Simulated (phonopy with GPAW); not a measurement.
# WSeS: zone-centre modes as displacements

A single layer of WSeS with a hexagonal cell, 3.2 Å from its lowest to its highest nuclei. Drawn are three of the zone-centre modes. The arrows give direction and relative size of each atom's displacement. Modes computed with LDA in GPAW and phonopy from the forces in 1 × 1 × 1 supercells with displaced atoms.

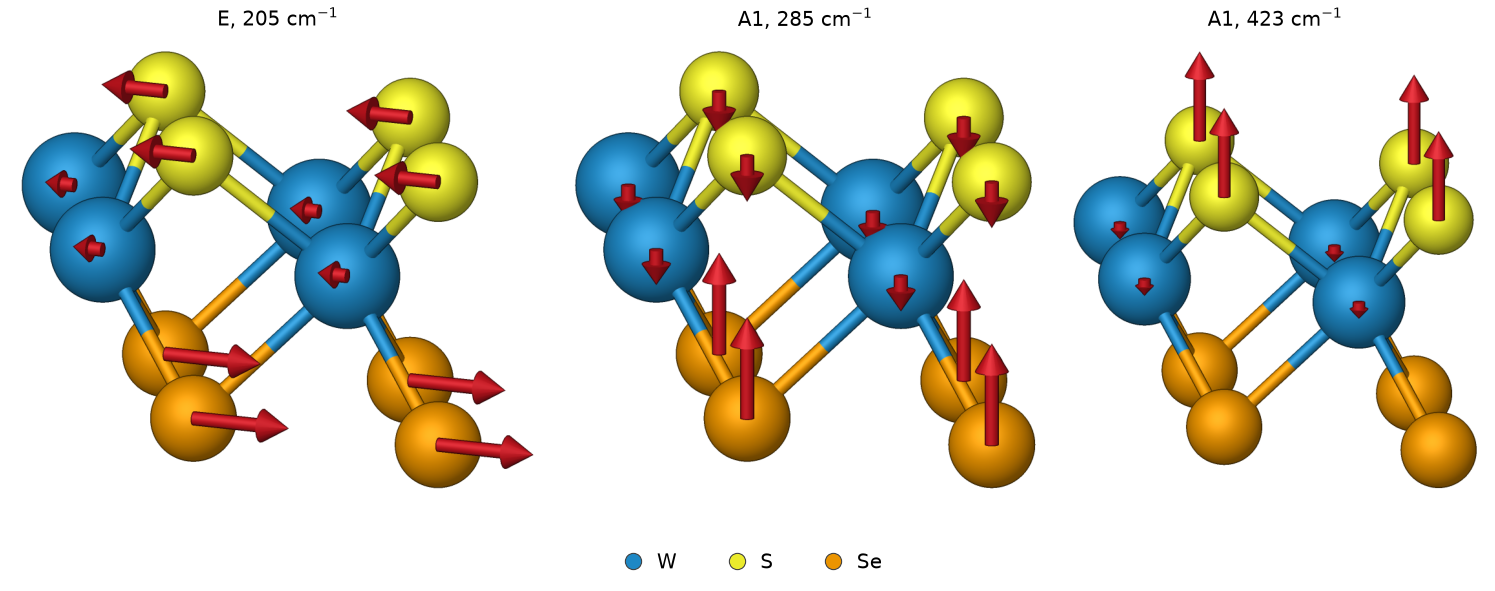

- The E mode at 205 cm⁻¹ is twofold, so the motion can also point elsewhere; in it Se has 71 % of the kinetic energy.
- The A1 mode at 285 cm⁻¹: Se has 73 % of the kinetic energy.
- The A1 mode at 423 cm⁻¹: S has 83 % of the kinetic energy.

Cost of the run (GPAW, forces on displaced supercells, LDA, WSeS, 3 atoms, k-mesh 9×9×1, supercell 1×1×1): 2.7 min of wall time on 4 MPI ranks of Arm Neoverse V1, shared host.
